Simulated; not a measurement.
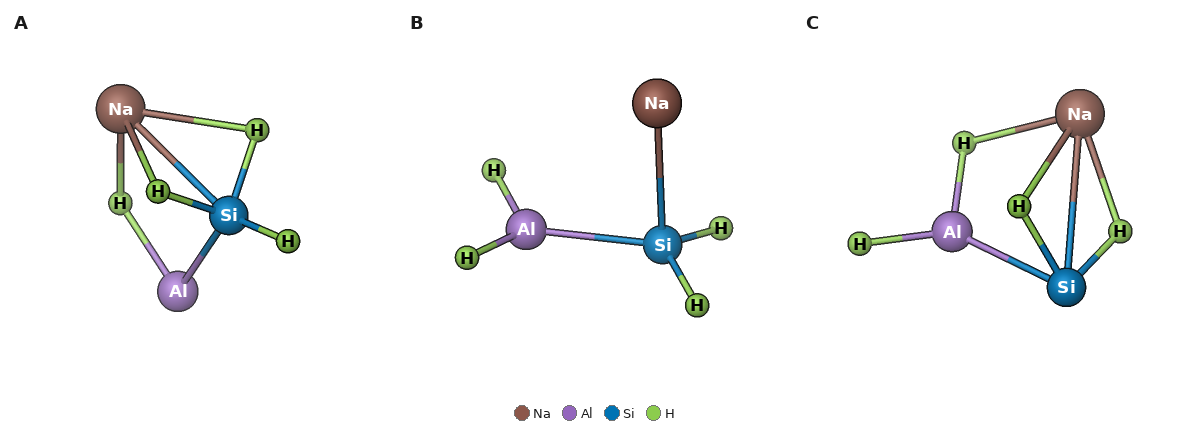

3 stationary structures of one formula. Geometries: PBE-D4/def2-SVP. Electronic energies: PBE-D4/def2-SVP, without zero-point energy. No frequency run is at hand to confirm each as a minimum. Each is one conformer, not always the lowest.

### Which structure is the most stable?

B is lowest (Cs); C lies 0.248 eV above it (C1), A lies 0.395 eV above it.

Time and hardware: 3 timed runs behind this (inputs of 7 atoms) needed 32 to 57 s of wall time each, on 2 threads of Arm Neoverse V2. The hosts were shared with other jobs. The program was a development build.
